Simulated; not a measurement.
H₅NSi···HF

```xyz
9

Si    0.5964    0.2080    0.6448
F    -0.1617   -1.0295   -2.0402
H     1.1564   -1.1380    1.0414
H     1.0056    1.2136    1.6832
N    -1.1131    0.3631    0.3673
H     0.4556   -0.3457   -1.8309
H     1.2930    0.5717   -0.6574
H    -1.4906   -0.2261   -0.3824
H    -1.7415    0.3830    1.1743
```

The calculation used RKS PBE/def2-SVP.

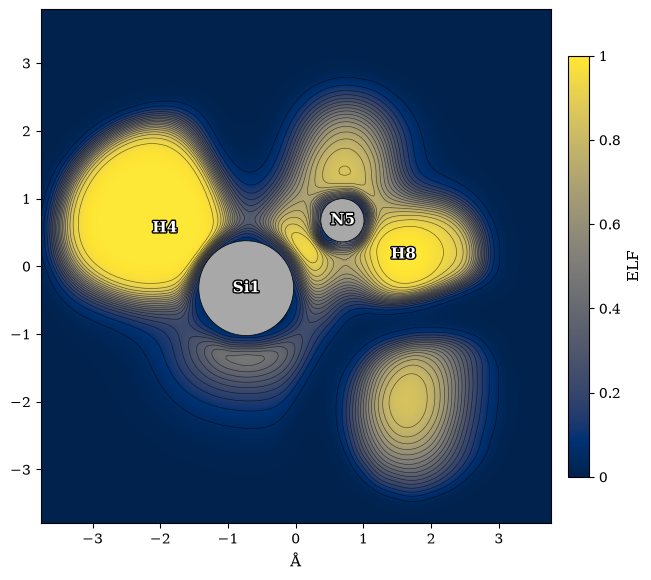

Figure 1. Electron localisation function on the plane of atoms Si1, N5 and H8. Grey discs cover the atomic cores.

Read the bonding off the picture.

Answer.
- The section cuts through Si, H and N sites.
- Si–N (1.74 Å): the ELF peaks at about 0.95 between the atoms: a polar covalent bond.
- N–H (1.03 Å): the ELF climbs to about 1 towards the hydrogen, as it does in any bond to H; a covalent bond by its length.
- Si–H (1.50 Å): the ELF climbs to about 1 towards the hydrogen.
- The ELF also peaks beside F2, away from the bonds: lone-pair regions.

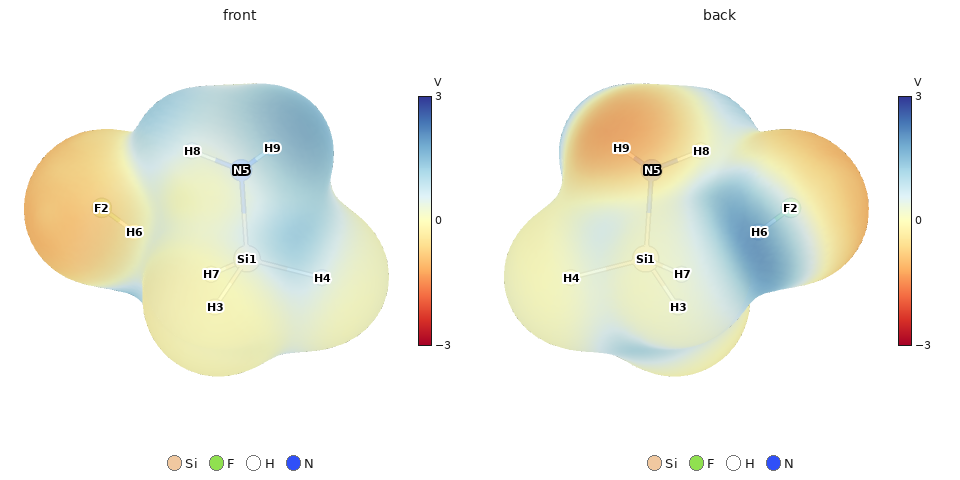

Figure 2. The molecular electrostatic potential painted on the density surface at 0.002 e/bohr³, seen from the front and from behind; the colour scale runs from red (negative) to blue (positive).

Where is the surface potential most negative and most positive?

Answer. The most negative region (about −1.2 V, or −28 kcal/mol for a unit charge) lies over N5, the most positive (about +2.0 V, or +46 kcal/mol for a unit charge) over H6. N5 is a likely acceptor of a hydrogen bond.

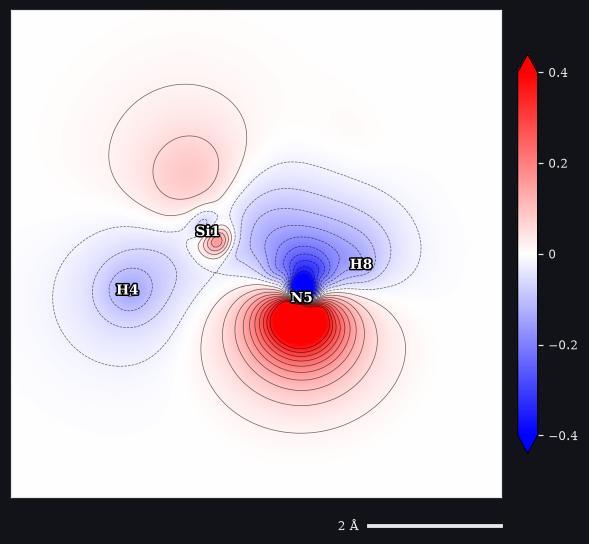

Figure 3. One frontier orbital on the plane of atoms H4, Si1 and N5 (values in Å⁻³ᐟ²; the overall sign is arbitrary).

Which orbital is it: HOMO or LUMO?

Answer. The HOMO, at −5.92 eV. It lies mainly on N5 (about 65 %) and H3 (about 10 %); largely a lone pair of N5.

Timing: the PBE/def2-SVP relaxation behind this (9 atoms in its input) took 11 s on 2 threads of Arm Neoverse V1, with a peak memory of 0.14 GiB. Command: `dft run input.yaml --threads 2 --pin off --max-ram 3072MiB --backend cpu --events-out ev --progress --plain --runs-dir out`. The host was shared, so the time is rough. The program was a development build.
